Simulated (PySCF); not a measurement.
# SnBr⁺: the SCF solver's settings, part 3 of 3

PySCF 2.14.0; each run moves one setting of the base script, with the edits that it forces.

**6. Point-group symmetry on**

Variant 4 changes point-group symmetry: off → on.

input.py

```python
from pyscf import gto, scf, mcscf

mol = gto.M(
    atom='Sn 0 0 0; Br 0 0 2.565',
    basis='lanl2dz',
    ecp={'Sn': 'lanl2dz', 'Br': 'lanl2dz'},
    charge=1,
    spin=0,
    symmetry=True,
    verbose=4,
)
mf = scf.ROHF(mol)
mf.kernel()
mc = mcscf.CASSCF(mf, 5, 6)
mc.kernel()
mc.analyze()
mf.dip_moment()
print('orbital energies (hartree):', mf.mo_energy[..., max(0, mol.nelec[1]-3):mol.nelec[0]+3].round(4))
```

Run with:

```console
$ OMP_NUM_THREADS=1 python input.py
```

Output:

```text
PySCF version 2.14.0

[INPUT] verbose = 4
[INPUT] num. atoms = 2
[INPUT] num. electrons = 10
[INPUT] charge = 1
[INPUT] spin (= nelec alpha-beta = 2S) = 0
[INPUT] symmetry True subgroup None
[INPUT] Mole.unit = angstrom
[INPUT] Symbol           X                Y                Z      unit          X                Y                Z       unit  Magmom
[INPUT]  1 Sn     0.000000000000   0.000000000000   0.000000000000 AA    0.000000000000   0.000000000000   0.000000000000 Bohr   0.0
[INPUT]  2 Br     0.000000000000   0.000000000000   2.565000000000 AA    0.000000000000   0.000000000000   4.847147509509 Bohr   0.0

nuclear repulsion = 5.77659333557895
point group symmetry = Coov
symmetry origin: [0.         0.         1.99588427]
symmetry axis x: [1. 0. 0.]
symmetry axis y: [0. 1. 0.]
symmetry axis z: [0. 0. 1.]
num. orbitals of irrep A1 = 8
num. orbitals of irrep E1x = 4
num. orbitals of irrep E1y = 4
number of shells = 8
number of NR pGTOs = 24
number of NR cGTOs = 16
basis = lanl2dz
ecp = {'Sn': 'lanl2dz', 'Br': 'lanl2dz'}

******** <class 'pyscf.scf.hf_symm.SymAdaptedROHF'> ********
method = SymAdaptedROHF
initial guess = minao
damping factor = 0
level_shift factor = 0
DIIS = <class 'pyscf.scf.diis.CDIIS'>
diis_start_cycle = 1
diis_space = 8
diis_damp = 0
SCF conv_tol = 1e-09
SCF conv_tol_grad = None
SCF max_cycles = 50
direct_scf = True
direct_scf_tol = 1e-13
num. doubly occ = 5  num. singly occ = 0
Freeze 0 electrons in irreps []
    10 free electrons in irreps A1 E1x E1y
Set gradient conv threshold to 3.16228e-05
init E= 2.00452870946916
HOMO (E1y) = -0.0739919271714391  LUMO (E1y) = 0.0603200257800948
cycle= 1 E= -15.9032535034814  delta_E= -17.9  |g|= 0.618  |ddm|= 3.11
HOMO (A1) = -0.647361737842536  LUMO (E1y) = -0.271950110710669
cycle= 2 E= -15.9490918135187  delta_E= -0.0458  |g|= 0.0711  |ddm|= 0.397
HOMO (E1y) = -0.592253769526664  LUMO (E1y) = -0.261224487540263
cycle= 3 E= -15.9516324870775  delta_E= -0.00254  |g|= 0.0326  |ddm|= 0.111
HOMO (A1) = -0.609400694533028  LUMO (E1y) = -0.254051816704895
cycle= 4 E= -15.9523066596136  delta_E= -0.000674  |g|= 0.00779  |ddm|= 0.0317
HOMO (A1) = -0.607247221330216  LUMO (E1y) = -0.252845120063453
cycle= 5 E= -15.9524262419889  delta_E= -0.00012  |g|= 0.00239  |ddm|= 0.0197
HOMO (A1) = -0.606675046343325  LUMO (E1y) = -0.252947382497351
cycle= 6 E= -15.9524403931175  delta_E= -1.42e-05  |g|= 0.000182  |ddm|= 0.00913
HOMO (A1) = -0.60669611852639  LUMO (E1y) = -0.252906707684096
cycle= 7 E= -15.9524404295816  delta_E= -3.65e-08  |g|= 1.93e-05  |ddm|= 0.000486
HOMO (A1) = -0.606688189776923  LUMO (E1y) = -0.252900719819128
cycle= 8 E= -15.9524404298529  delta_E= -2.71e-10  |g|= 1.52e-06  |ddm|= 4.54e-05
HOMO (A1) = -0.606688645695067  LUMO (E1y) = -0.252901080799284
Extra cycle  E= -15.9524404298546  delta_E= -1.77e-12  |g|= 4.52e-07  |ddm|= 2.86e-06
converged SCF energy = -15.9524404298546

******** <class 'pyscf.mcscf.mc1step_symm.SymAdaptedCASSCF'> ********
CAS (3e+3e, 5o), ncore = 2, nvir = 9
max_cycle_macro = 50
max_cycle_micro = 4
conv_tol = 1e-07
conv_tol_grad = None
orbital rotation max_stepsize = 0.02
orbital rotation threshold for CI restart = 0.01
augmented hessian ah_max_cycle = 30
augmented hessian ah_conv_tol = 1e-12
augmented hessian ah_linear dependence = 1e-14
augmented hessian ah_level shift = 1e-08
augmented hessian ah_start_tol = 2.5
augmented hessian ah_start_cycle = 3
augmented hessian ah_grad_trust_region = 3
kf_trust_region = 3
kf_interval = 4
ci_response_space = 4
ci_grad_trust_region = 3
with_dep4 0
natorb = False
canonicalization = True
sorting_mo_energy = False
ao2mo_level = 2
internal_rotation = False
******** <class 'pyscf.fci.direct_spin1_symm.FCISolver'> ********
max. cycles = 50
conv_tol = 1e-08
davidson only = False
linear dependence = 1e-12
level shift = 0.001
max iter space = 12
nroots = 1
pspace_size = 400
spin = None
CI wfn symmetry = None
Symmetries of active orbitals: E1x E1y A1 E1x E1y
Active space CI wfn symmetry = A1
CASCI E = -15.9590864254686  S^2 = 0.0000000
Set conv_tol_grad to 0.000316228
macro iter   1 ( 21 JK    4 micro), CASSCF E = -15.9636576848363  dE = -4.57125937e-03  S^2 = 0.0000000
               |grad[o]|=0.0267  |grad[c]|=0.0111  |ddm|=0.0252  |maxRot[o]|=0.159
macro iter   2 ( 21 JK    4 micro), CASSCF E = -15.9676350456586  dE = -3.97736082e-03  S^2 = 0.0000000
               |grad[o]|=0.0296  |grad[c]|=0.0104  |ddm|=0.0275  |maxRot[o]|=0.159
macro iter   3 ( 21 JK    4 micro), CASSCF E = -15.9717560246411  dE = -4.12097898e-03  S^2 = 0.0000000
               |grad[o]|=0.026  |grad[c]|=0.0131  |ddm|=0.0283  |maxRot[o]|=0.159
macro iter   4 ( 21 JK    4 micro), CASSCF E = -15.9748161776623  dE = -3.06015302e-03  S^2 = 0.0000000
               |grad[o]|=0.0179  |grad[c]|=0.00695  |ddm|= 0.03  |maxRot[o]|=0.159
macro iter   5 ( 21 JK    4 micro), CASSCF E = -15.9768107264969  dE = -1.99454883e-03  S^2 = 0.0000000
               |grad[o]|=0.0101  |grad[c]|=0.00336  |ddm|=0.00604  |maxRot[o]|=0.159
macro iter   6 ( 15 JK    4 micro), CASSCF E = -15.9775610798505  dE = -7.50353354e-04  S^2 = 0.0000000
               |grad[o]|=0.00657  |grad[c]|=0.00261  |ddm|=0.0049  |maxRot[o]|= 0.12
macro iter   7 ( 11 JK    4 micro), CASSCF E = -15.9776637248991  dE = -1.02645049e-04  S^2 = 0.0000000
               |grad[o]|=0.00398  |grad[c]|=0.000904  |ddm|=0.00867  |maxRot[o]|=0.0504
macro iter   8 (  3 JK    1 micro), CASSCF E = -15.9776660402860  dE = -2.31538696e-06  S^2 = 0.0000000
               |grad[o]|=0.00117  |grad[c]|=0.000261  |ddm|=0.00157  |maxRot[o]|=0.00617
macro iter   9 (  3 JK    1 micro), CASSCF E = -15.9776663263577  dE = -2.86071634e-07  S^2 = 0.0000000
               |grad[o]|=0.00045  |grad[c]|=0.000165  |ddm|=0.00101  |maxRot[o]|=0.000592
macro iter  10 (  3 JK    1 micro), CASSCF E = -15.9776664634712  dE = -1.37113501e-07  S^2 = 0.0000000
               |grad[o]|=0.000295  |grad[c]|=0.000122  |ddm|=0.000706  |maxRot[o]|=0.000377
macro iter  11 (  3 JK    1 micro), CASSCF E = -15.9776665259218  dE = -6.24506882e-08  S^2 = 0.0000000
               |grad[o]|=0.000176  |grad[c]|=9.11e-05  |ddm|=0.000513  |maxRot[o]|=0.000267
1-step CASSCF converged in  11 macro (143 JK  32 micro) steps
CASSCF canonicalization
Density matrix diagonal elements [1.9762705  1.9762705  1.94754692 0.04995604 0.04995604]
CASSCF energy = -15.9776665259218
CASCI E = -15.9776665259218  E(CI) = -8.08689363452291  S^2 = 0.0000000
Natural occ [1.9812495  1.9812495  1.94754692 0.04497704 0.04497704]
Natural orbital (expansion on meta-Lowdin AOs) in CAS space
               #1        #2        #3        #4        #5
0 Sn 5s         -0.00000  -0.00000   0.80691  -0.00000  -0.00000
0 Sn 6s          0.00000   0.00000   0.52197   0.00000   0.00000
0 Sn 5px         0.30419  -0.00000  -0.00000   0.93395  -0.00000
0 Sn 5py        -0.00000   0.30419  -0.00000  -0.00000   0.93395
0 Sn 5pz        -0.00000   0.00000  -0.24860  -0.00000  -0.00000
0 Sn 6px         0.11198  -0.00000   0.00000   0.12179   0.00000
0 Sn 6py         0.00000   0.11198   0.00000   0.00000   0.12179
0 Sn 6pz         0.00000  -0.00000  -0.06324   0.00000   0.00000
1 Br 4s         -0.00000  -0.00000  -0.06774   0.00000  -0.00000
1 Br 5s          0.00000   0.00000  -0.02218  -0.00000   0.00000
1 Br 4px         0.87278  -0.00000   0.00000  -0.33577  -0.00000
1 Br 4py        -0.00000   0.87278  -0.00000  -0.00000  -0.33577
1 Br 4pz        -0.00000  -0.00000   0.06984  -0.00000  -0.00000
1 Br 5px         0.36494   0.00000   0.00000  -0.01283   0.00000
1 Br 5py         0.00000   0.36494   0.00000   0.00000  -0.01283
1 Br 5pz         0.00000   0.00000  -0.02604   0.00000   0.00000
<mo_coeff-mcscf|mo_coeff-hf>  1      1        0.99691530
<mo_coeff-mcscf|mo_coeff-hf>  2      2        0.55622673
<mo_coeff-mcscf|mo_coeff-hf>  2      5       -0.82998507
<mo_coeff-mcscf|mo_coeff-hf>  3      3        0.99995154
<mo_coeff-mcscf|mo_coeff-hf>  4      4        0.99995154
<mo_coeff-mcscf|mo_coeff-hf>  5      2        0.82770081
<mo_coeff-mcscf|mo_coeff-hf>  5      5        0.55563177
<mo_coeff-mcscf|mo_coeff-hf>  6      6        0.96571173
<mo_coeff-mcscf|mo_coeff-hf>  7      7        0.96571173
<mo_coeff-mcscf|mo_coeff-hf>  8      8        0.99914187
<mo_coeff-mcscf|mo_coeff-hf>  9      9        0.97309863
<mo_coeff-mcscf|mo_coeff-hf>  10     10       0.97309863
<mo_coeff-mcscf|mo_coeff-hf>  11     11       0.99990200
<mo_coeff-mcscf|mo_coeff-hf>  12     12       0.99115160
<mo_coeff-mcscf|mo_coeff-hf>  13     13       0.99115160
<mo_coeff-mcscf|mo_coeff-hf>  14     14       0.99998380
<mo_coeff-mcscf|mo_coeff-hf>  15     15       0.99999993
<mo_coeff-mcscf|mo_coeff-hf>  16     16       0.99999993
** Largest CI components **
  [alpha occ-orbitals] [beta occ-orbitals]            CI coefficient
  [0 1 2]              [0 1 2]                         0.971378190422
  [0 1 3]              [0 1 3]                        -0.112736887177
  [0 1 4]              [0 1 4]                        -0.112736887177
 ** Mulliken pop on meta-lowdin orthogonal AOs  **
 ** Mulliken pop  **
pop of  0 Sn 5s           1.34665
pop of  0 Sn 6s           0.55072
pop of  0 Sn 5px          0.22256
pop of  0 Sn 5py          0.22256
pop of  0 Sn 5pz          0.71839
pop of  0 Sn 6px          0.02551
pop of  0 Sn 6py          0.02551
pop of  0 Sn 6pz          0.03051
pop of  1 Br 4s           1.39543
pop of  1 Br 5s           0.50692
pop of  1 Br 4px          1.51429
pop of  1 Br 4py          1.51429
pop of  1 Br 4pz          1.25172
pop of  1 Br 5px          0.26387
pop of  1 Br 5py          0.26387
pop of  1 Br 5pz          0.14720
 ** Mulliken atomic charges  **
charge of    0Sn =      0.85758
charge of    1Br =      0.14242
Mulliken spin population analysis on meta-Lowdin AOs:
 ** Mulliken pop on meta-lowdin orthogonal AOs  **
 ** Mulliken pop  **
pop of  0 Sn 5s          -0.00000
pop of  0 Sn 6s           0.00000
pop of  0 Sn 5px         -0.00000
pop of  0 Sn 5py          0.00000
pop of  0 Sn 5pz         -0.00000
pop of  0 Sn 6px         -0.00000
pop of  0 Sn 6py          0.00000
pop of  0 Sn 6pz         -0.00000
pop of  1 Br 4s           0.00000
pop of  1 Br 5s           0.00000
pop of  1 Br 4px          0.00000
pop of  1 Br 4py         -0.00000
pop of  1 Br 4pz         -0.00000
pop of  1 Br 5px          0.00000
pop of  1 Br 5py          0.00000
pop of  1 Br 5pz         -0.00000
 ** Mulliken atomic charges  **
charge of    0Sn =      4.00000
charge of    1Br =      7.00000
spop of 0 Sn 5s        -0.00000
spop of 0 Sn 6s         0.00000
spop of 0 Sn 5px       -0.00000
spop of 0 Sn 5py        0.00000
spop of 0 Sn 5pz       -0.00000
spop of 0 Sn 6px       -0.00000
spop of 0 Sn 6py        0.00000
spop of 0 Sn 6pz       -0.00000
spop of 1 Br 4s         0.00000
spop of 1 Br 5s         0.00000
spop of 1 Br 4px        0.00000
spop of 1 Br 4py       -0.00000
spop of 1 Br 4pz       -0.00000
spop of 1 Br 5px        0.00000
spop of 1 Br 5py        0.00000
spop of 1 Br 5pz       -0.00000
Mulliken atomic spins:
spin of  0Sn =      0.00000
spin of  1Br =      0.00000

WARN: System has nonzero charge 1; the dipole moment is origin-dependent.
Location of origin: [0. 0. 0.]

Dipole moment(X, Y, Z, Debye):  0.00000,  0.00000, -1.49858
orbital energies (hartree): [-0.6102 -0.6102 -0.6067 -0.2529 -0.2529 -0.155 ]
```

Wall time 1.6 s (1 thread of Arm Neoverse V1, shared host).

Outcome: E(SCF) = -15.952440 Eh (no change), 8 cycles, E(CAS) − E(SCF) = -0.02523 Eh.

Natural occupations of the active orbitals: 1.98, 1.98, 1.95, 0.04, 0.04. All lie within 0.1 of a whole number.

**7. Comparison**

This closing draws on all 3 parts.

```
                        run  E(SCF) (hartree)  from base (eV)  cycles                 after the SCF
                       base        -15.952440               0       8  CASSCF correlation -0.686 eV
           initial guess 1e        -15.952440          0.0000      11  CASSCF correlation -0.686 eV
smearing width 0.01 hartree        -15.952440          0.0000       8                           n/a
        initial guess hcore        -15.952440          0.0000      11  CASSCF correlation -0.686 eV
    point-group symmetry on        -15.952440          0.0000       8  CASSCF correlation -0.686 eV
```

Wall time on 1 thread of Arm Neoverse V1, shared host, start-up included: base 1.7 s; initial guess 1e 1.6 s; smearing width 0.01 hartree 0.64 s; initial guess hcore 1.5 s; point-group symmetry on 1.6 s.

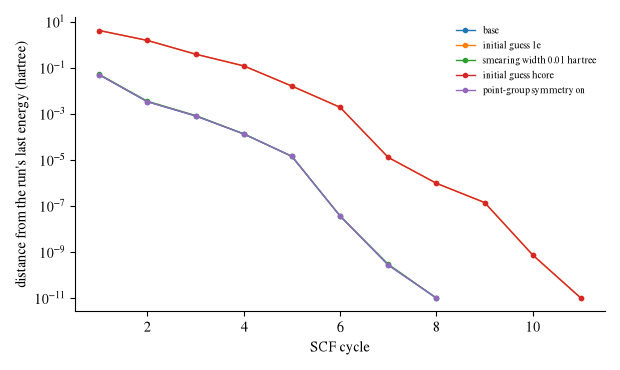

Convergence of the SCF energy, run by run.

In words: No change of the SCF energy comes from initial guess 1e or smearing width 0.01 hartree or initial guess hcore or point-group symmetry on. The base needs 8 cycles and the run with initial guess 1e needs 11.
